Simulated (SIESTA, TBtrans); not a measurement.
# 5 atomic layers of GaAs(001), As-terminated, between Ag(100) leads (relaxed at zero bias, lead layers held): electron transport, part 3 of 3

Which level of theory is enough for the transmission of 5 atomic layers of GaAs(001), As-terminated, between Ag(100) leads (relaxed at zero bias, lead layers held)? The current runs along the third cell vector; the first and last atoms are layers of the leads.

SIESTA 5.4.2 and TBtrans 5.4.2; PBE, numerical atomic orbitals (DZP), PseudoDojo norm-conserving files converted to PSML; other levels are named step by step (the session's first sound run).

So far, transmission at the Fermi level: step 5 (transmission at zero bias, case PBE, DZP, periodic) 0.330. Also open channels of the lead: step 5 1.84.

### 6. Self-consistent junction, 0 V, case basis SZP

This step: PBE, numerical atomic orbitals (SZP), PseudoDojo norm-conserving files converted to PSML; periodic run of the junction (SIESTA 5.4.2).

Changed here: basis SZP. A smaller basis is cheaper as a rule and a larger one more complete; the conductance shows what that is worth. The electrode was run again at this level first.

Input file DEV.fdf:

```
SystemLabel DEV
NumberOfAtoms 31
NumberOfSpecies 3
%block ChemicalSpeciesLabel
  1 47 Ag
  2 33 As
  3 31 Ga
%endblock ChemicalSpeciesLabel
LatticeConstant 1.0 Ang
%block LatticeVectors
  4.150000 0.000000 0.000000
  0.000000 4.150000 0.000000
  0.000000 0.000000 34.060170
%endblock LatticeVectors
AtomicCoordinatesFormat Ang
%block AtomicCoordinatesAndAtomicSpecies
  0.000000 0.000000 1.037500 1
  2.075000 2.075000 1.037500 1
  2.075000 0.000000 3.112500 1
  0.000000 2.075000 3.112500 1
  0.000000 0.000000 5.187500 1
  2.075000 2.075000 5.187500 1
  2.075000 0.000000 7.262500 1
  0.000000 2.075000 7.262500 1
  0.000000 0.000000 9.315765 1
  2.075000 2.075000 9.312442 1
  2.075000 -0.000000 11.260061 1
  0.000000 2.075000 11.499387 1
  -0.000000 0.000000 13.189437 2
  2.075000 -0.000000 14.616601 3
  2.075000 2.075000 15.990649 2
  0.000000 2.075000 17.366315 3
  0.000000 0.000000 18.793554 2
  2.075000 0.000000 20.484994 1
  -0.000000 2.075000 20.725331 1
  -0.000000 0.000000 22.672366 1
  2.075000 2.075000 22.675998 1
  2.075000 -0.000000 24.731772 1
  -0.000000 2.075000 24.738206 1
  0.000000 0.000000 26.797670 1
  2.075000 2.075000 26.797670 1
  2.075000 0.000000 28.872670 1
  0.000000 2.075000 28.872670 1
  0.000000 0.000000 30.947670 1
  2.075000 2.075000 30.947670 1
  2.075000 0.000000 33.022670 1
  0.000000 2.075000 33.022670 1
%endblock AtomicCoordinatesAndAtomicSpecies
XC.Functional GGA
XC.Authors PBE
PAO.BasisSize SZP
PAO.EnergyShift 0.01 Ry
PAO.SplitNorm 0.15
Mesh.Cutoff 300 Ry
ElectronicTemperature 300 K
Spin non-polarized
MaxSCFIterations 200
SCF.MustConverge true
SCF.DM.Tolerance 0.0001
SCF.H.Tolerance 0.001 eV
SCF.Mixer.Method Pulay
SCF.Mixer.Weight 0.05
SCF.Mixer.History 10
WriteMullikenPop 1
%block kgrid.MonkhorstPack
  6 0 0 0.0
  0 6 0 0.0
  0 0 2 0.0
%endblock kgrid.MonkhorstPack
%block TS.Elecs
  Left
  Right
%endblock TS.Elecs
%block TS.Elec.Left
  HS ELEC.TSHS
  DM-init bulk
  chemical-potential Left
  semi-inf-direction -A3
  electrode-position 1
  bulk true
  Eta 0.0001 eV
  Out-of-core true
  tbt.Out-of-core false
%endblock TS.Elec.Left
%block TS.Elec.Right
  HS ELEC.TSHS
  DM-init bulk
  chemical-potential Right
  semi-inf-direction +A3
  electrode-position end -1
  bulk true
  Eta 0.0001 eV
  Out-of-core true
  tbt.Out-of-core false
%endblock TS.Elec.Right
%block TS.ChemPots
  Left
  Right
%endblock TS.ChemPots
%block TS.ChemPot.Left
  mu V/2
  contour.eq
    begin
      C-Left
      T-Left
    end
%endblock TS.ChemPot.Left
%block TS.Contour.C-Left
  part circle
  from -110.0 eV + V/2 to -10 kT + V/2
  points 40
  method g-legendre
%endblock TS.Contour.C-Left
%block TS.Contour.T-Left
  part tail
  from prev to inf
  points 10
  method g-fermi
%endblock TS.Contour.T-Left
%block TS.ChemPot.Right
  mu -V/2
  contour.eq
    begin
      C-Right
      T-Right
    end
%endblock TS.ChemPot.Right
%block TS.Contour.C-Right
  part circle
  from -110.0 eV - V/2 to -10 kT - V/2
  points 40
  method g-legendre
%endblock TS.Contour.C-Right
%block TS.Contour.T-Right
  part tail
  from prev to inf
  points 10
  method g-fermi
%endblock TS.Contour.T-Right
TS.Elecs.Neglect.Principal true
TS.Contours.Eq.Pole 2.5 eV
%block TS.Contours.nEq
  neq
%endblock TS.Contours.nEq
%block TS.Contour.nEq.neq
  part line
  from -|V|/2 - 5 kT to |V|/2 + 5 kT
  delta 0.02 eV
  method mid-rule
%endblock TS.Contour.nEq.neq
Diag.ParallelOverK true
SaveElectrostaticPotential true
DM.UseSaveDM true
SolutionMethod diagon
TS.HS.Save true
```

Launch:

```bash
$ OMP_NUM_THREADS=1 mpirun -n 4 siesta DEV.fdf > szp.scf0.out
```

What it wrote:

```text
[...]
initatomlists: Number of atoms, orbitals, and projectors:     31   408   558
siesta: k-grid: Number of k-points = 46
Attempting to read DM from file... Failed...
InitMesh: MESH = 48 x 48 x 360 = 829440
[...]
iscf     Eharris(eV)        E_KS(eV)     FreeEng(eV)     dDmax    Ef(eV) dHmax(eV)
[...]
scf:   25  -122452.776658  -122452.776659  -122452.794057  0.000033 -2.536329  0.001338
   scf:   26  -122452.776658  -122452.776659  -122452.794057  0.000016 -2.536373  0.001317
   scf:   27  -122452.776658  -122452.776658  -122452.794057  0.000020 -2.536446  0.001096
   scf:   28  -122452.776659  -122452.776658  -122452.794057  0.000016 -2.536504  0.000965
[...]
SCF Convergence by DM+H criterion
max |DM_out - DM_in|         :     0.0000158330
max |H_out - H_in|      (eV) :     0.0009648685
SCF cycle converged after 28 iterations
siesta:         Total = -122452.776658
siesta:         Fermi =      -2.536504
Job completed
```

Run time: 2 min. Hardware: 4 MPI ranks of Arm Neoverse V2, shared host; peak memory 1.2 GiB.

This step gave:

* free energy: -122452.7941 eV
* Fermi energy: -2.537 eV
* orbitals: 408
* lead step: 0.01016 eV

Counted from each run's Fermi level, the end layer's on-site energies lie 0.010 eV from those of the bulk electrode, a small step on average. The largest force on an atom between the electrode layers is 0.54 eV/Å.

### 7. Transmission at zero bias, case basis SZP

This step: PBE, numerical atomic orbitals (SZP), PseudoDojo norm-conserving files converted to PSML; Hamiltonian of the periodic cell between leads' self-energies (TBtrans 5.4.2).

Input file TBT.fdf:

```
TS.Voltage 0 eV
TBT.HS DEV.TSHS
%block TBT.k
  12 0 0 0.0
  0 12 0 0.0
  0 0 1 0.0
%endblock TBT.k
%block TBT.Contour.line
  from -1.02 eV to 1.02 eV
  delta 0.04 eV
  method mid-rule
%endblock TBT.Contour.line
TBT.T.Bulk true
TBT.DOS.Gf true
TBT.T.Eig 0
TBT.Elecs.Eta 0.0001 eV
%include DEV.fdf
```

Launch:

```bash
$ OMP_NUM_THREADS=1 mpirun -n 4 tbtrans TBT.fdf > szp.tbt0.out
```

What it wrote:

```text
[set-up: chosen lines alone; mixer, timer, moment and ruler lines and repeats of a warning are left out throughout]
                           *  WELCOME TO TBtrans  *
reinit: Reading from file TBT.fdf
reinit: System Label: DEV
tbt: Number of transport k-points = 74
tbt: Electronic temperature (reference)             =  300.0000 K
tbt: No applied bias
tbt:           >> Electrodes <<
tbt: >> Left
tbt:   Chemical shift                               =    0.000000 eV
tbt:   Electronic temperature                       =  300.000000 K
[...]
tbt:   Electronic temperature                       =  300.000000 K
tbt:   Electrode self-energy imaginary Eta          =  0.1000E-03 eV
ts:              >> TBtrans contour <<
 Left principal cell is perfect!
 Right principal cell is perfect!
Region (15): [A]-device
  [ 9 -- 23 ]
  [ 1 -- 8 ]
  [ 9 -- 14 ]
  [ 24 -- 31 ]
  [ 17 -- 23 ]
Region (3): [TRI] device region
tbt: [memory] sum of electrode and sparse: 7.502 MB
tbt: Estimated file size of DEV.TBT.nc: 5.925 MB
[...]
Currents (ensure entire Fermi function window):
Left -> Right, V [V] / I [A]:  0.00000     V /  0.00000     A
Left -> Right, V [V] / P [W]:  0.00000     V /  0.00000     W
```

Run time: 1.9 min. Hardware: 4 MPI ranks; peak memory 0.2 GiB.

Numbers from this step:

| Property | Result |
| --- | --- |
| transmission at the Fermi level | 0.3113 |
| conductance | 0.3117 G₀ |
| conductance per area | 1.40e14 S/m² |

One spin. The transmission by energy, zero at the Fermi level:

```
energy (eV)  transmission
     -1.000         0.312
     -0.840         0.373
     -0.720         0.383
     -0.680         0.367
     -0.520         0.333
     -0.400         0.317
     -0.240         0.359
     -0.200         0.374
     -0.080         0.307
      0.000         0.311
      0.040         0.323
      0.080         0.304
      0.240         0.321
      0.400         0.340
      0.520         0.348
      0.680         0.367
      0.840         0.389
      1.000         0.423
```

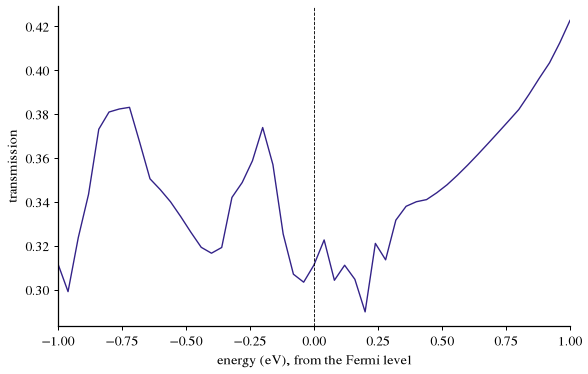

Transmission, plotted against energy.

The conductance is 0.312 G0, 5.6 % under that of the case PBE, DZP, periodic. Per area that is a resistance of 0.00713 Ω µm², or 5.92 fΩ m² once the contact resistance of the lead's 1.840 channels (thermal mean) is taken off.

### 8. Levels compared

This step: transmission of one junction over levels of basis, functional and code, with cost (SIESTA post-processed).

The levels are set side by side. They share one geometry, unless a row names other leads, so they differ by the settings that each row names.

Times from shared hosts. Ladder, by row:

```
             level  program  T at E_F, sum over listed spins  conductance (G0)  r.m.s. of T(E) from the first row  core-minutes, all zero-bias steps
PBE, DZP, periodic  TBtrans                           0.3298              0.33                                  0                              42.53
         basis SZP  TBtrans                           0.3113            0.3117                            0.01935                              16.41
```

1e-10 stands for smaller values and for energies where a level's lead has no channel. Table of transmission by energy, zero at the Fermi level:

```
energy (eV)  PBE, DZP, periodic  basis SZP
     -1.000               0.332      0.312
     -0.880               0.365      0.343
     -0.760               0.400      0.382
     -0.720               0.401      0.383
     -0.640               0.369      0.351
     -0.520               0.351      0.333
     -0.400               0.337      0.317
     -0.280               0.363      0.349
     -0.200               0.386      0.374
     -0.160               0.373      0.357
     -0.040               0.323      0.303
      0.000               0.330      0.311
      0.040               0.339      0.323
      0.120               0.332      0.311
      0.160               0.320      0.305
      0.240               0.347      0.321
      0.280               0.331      0.314
      0.400               0.363      0.340
      0.520               0.367      0.348
      0.640               0.379      0.362
      0.760               0.393      0.377
      0.880               0.412      0.396
      1.000               0.441      0.423
```

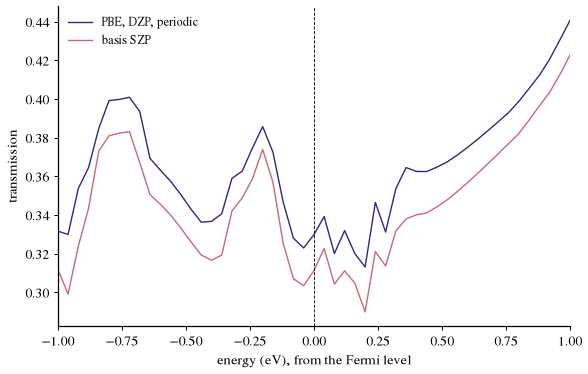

Transmission, plotted against energy.

### 9. What came out

| Property | Result |
| --- | --- |
| conductance, PBE, DZP, periodic | 0.330 G₀ |
| conductance, basis SZP | 0.312 G₀ |
| largest force component left on a free atom in the relaxation shown, at its settings | 0.0657 eV/Å |

What this shows: The conductance is 0.330 G0 by PBE, DZP, periodic and spans 0.312 (basis SZP) to 0.330 G0 (PBE, DZP, periodic) over the 2 levels of the ladder counted here; side tests aren't counted. So the choice hardly matters here. In the case PBE, DZP, periodic the junction passes 18 % of what the lead's channels allow. Among rungs that give a conductance the cost spans 16 to 43 core-minutes on shared hosts, where costs within about 30 % count as alike and the number of cycles enters too; among the ladder's rungs the cheapest within 10 % of the conductance by PBE, DZP, periodic is basis SZP, a match at the Fermi level that need not hold over the whole curve. The transverse mesh and the energy step were not refined, so the conductance is not shown to be converged. The barrier is strained to the lead's lattice, with one termination and registry; semilocal functionals give it too small a gap. Of the session's 8 records, 1 is not shown: repeated electrode runs and relaxations, cycles of the same form as earlier ones, some side tests of settings, or summaries that rest on unsound runs.

[Logs are printed without paths, hosts, clocks, repeated set-up lines and the standing remarks that a program may print on its own settings, such as how far it seeks lower states.]

[Hosts, paths, dates, database ids (printed as entryN), source tags and the programs' standing remarks are cut or masked in the printed files.]

[The hand estimate by Mott's formula is printed only where it lies within 25 % of the full integral.]
